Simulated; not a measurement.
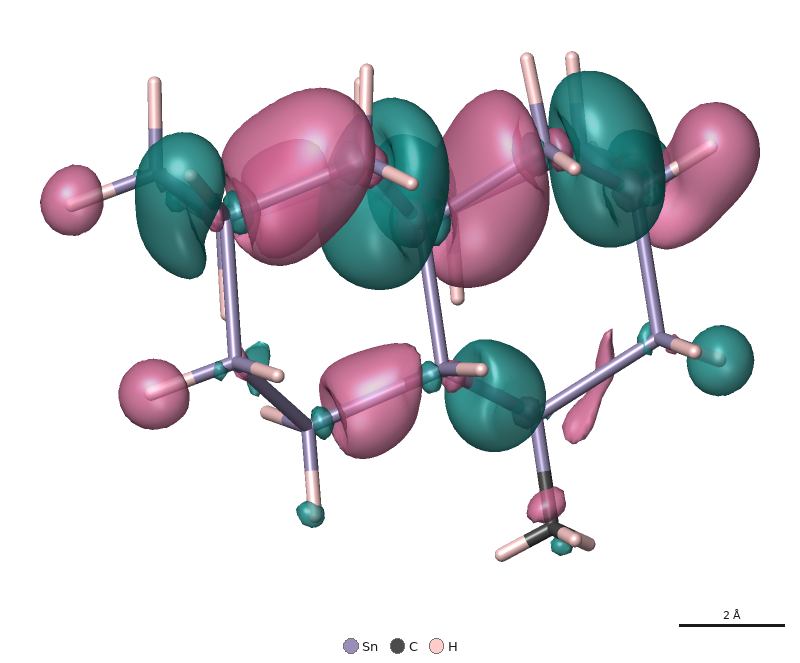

*CH26Sn15 (charge +1, doublet). The HOMO (α) at ±0.05 Å⁻³ᐟ² (teal and pink are the two phases), seen at a tilt.*

Geometry: PBE-D4/def2-SVP; core potentials replace the inner electrons of Sn.

Computed with UKS PBE0-D4/def2-SVP.

Input file:

```
crystal:
  periodic: [false, false, false]
  atoms:
    - {symbol: Sn, position_ang: [-4.787408, 1.898375, 0.185199]}
    - {symbol: Sn, position_ang: [1.611414, -4.512853, 0.128675]}
    - {symbol: Sn, position_ang: [-1.631481, -1.386699, -0.299125]}
    - {symbol: Sn, position_ang: [-1.277142, 1.715862, 3.172785]}
    - {symbol: Sn, position_ang: [1.499972, -1.000938, 3.162417]}
    - {symbol: Sn, position_ang: [1.869975, 2.117464, -0.269951]}
    - {symbol: Sn, position_ang: [-1.376811, 5.275807, 0.182443]}
    - {symbol: Sn, position_ang: [5.027814, -1.146374, 0.179144]}
    - {symbol: Sn, position_ang: [-3.445770, 0.277003, -1.681420]}
    - {symbol: Sn, position_ang: [-2.969133, 3.473698, 1.658086]}
    - {symbol: Sn, position_ang: [-0.000412, -3.179746, -1.757978]}
    - {symbol: Sn, position_ang: [3.205543, -2.734902, 1.632398]}
    - {symbol: Sn, position_ang: [0.225030, 3.916902, -1.688013]}
    - {symbol: Sn, position_ang: [3.694838, 0.490031, -1.678423]}
    - {symbol: Sn, position_ang: [0.108723, 0.363699, 1.052700]}
    - {symbol: C, position_ang: [-1.217591, -4.535667, -2.951161]}
    - {symbol: H, position_ang: [-5.868514, 2.984294, -0.620158]}
    - {symbol: H, position_ang: [-5.678036, 0.916964, 1.295892]}
    - {symbol: H, position_ang: [2.704069, -5.606771, -0.653034]}
    - {symbol: H, position_ang: [0.628872, -5.400699, 1.242752]}
    - {symbol: H, position_ang: [-2.454985, -2.197357, 1.001750]}
    - {symbol: H, position_ang: [-2.156817, 0.563255, 4.122151]}
    - {symbol: H, position_ang: [-0.148035, 2.541760, 4.195775]}
    - {symbol: H, position_ang: [0.371996, -1.849463, 4.168390]}
    - {symbol: H, position_ang: [2.367769, 0.144243, 4.131340]}
    - {symbol: H, position_ang: [2.685154, 2.929377, 1.034131]}
    - {symbol: H, position_ang: [-2.457601, 6.364180, -0.620214]}
    - {symbol: H, position_ang: [-0.386564, 6.159328, 1.290796]}
    - {symbol: H, position_ang: [6.123237, -2.219857, -0.623760]}
    - {symbol: H, position_ang: [5.899142, -0.156999, 1.298191]}
    - {symbol: H, position_ang: [-4.552822, -0.707571, -2.577365]}
    - {symbol: H, position_ang: [-2.529996, 1.244673, -2.787566]}
    - {symbol: H, position_ang: [-3.787132, 4.302807, 2.956695]}
    - {symbol: H, position_ang: [-1.827471, -3.942548, -3.658818]}
    - {symbol: H, position_ang: [-0.545506, -5.210535, -3.515151]}
    - {symbol: H, position_ang: [-1.876091, -5.129787, -2.290915]}
    - {symbol: H, position_ang: [1.002785, -2.190214, -2.773793]}
    - {symbol: H, position_ang: [4.015853, -3.573424, 2.930269]}
    - {symbol: H, position_ang: [-0.750542, 2.976532, -2.765820]}
    - {symbol: H, position_ang: [1.205945, 5.004531, -2.608575]}
    - {symbol: H, position_ang: [2.767675, -0.481419, -2.770979]}
    - {symbol: H, position_ang: [4.784456, 1.483738, -2.582766]}
basis:
  gaussian: {orbitals: def2-SVP, fitting: {mean_field: def2-universal-jkfit}, initial_orbitals: start.molden}
total_charge: 1
magnetization: {spin_polarized: true, initial_magnetization: 1}
hamiltonian: {xc: pbe0, dispersion: d4}
scf: {omitted_lower_state_checks: [starts]}
output: {orbitals: {seedname: orbitals}}
```

Launched as:

```sh
dft run in.yaml --threads 2 --pin off --events-out ev --progress --plain --max-ram 20480MiB --backend cuda --devices 0, --max-vram 18GiB
```

**What is the character of this orbital?**

Its weight (Hirshfeld) is mainly on Sn15 (about 15 %), Sn4 (about 15 %), Sn5 (about 15 %), Sn12 (about 10 %) and Sn10 (about 10 %). Its energy is −8.89 eV.

Run time: the PBE0-D4/def2-SVP single point behind this (42 atoms in its input) took 9.5 s of wall time on one NVIDIA H100 GPU, with 2 threads of AMD EPYC 7R13. The host and GPU were shared, and the program was a development build.
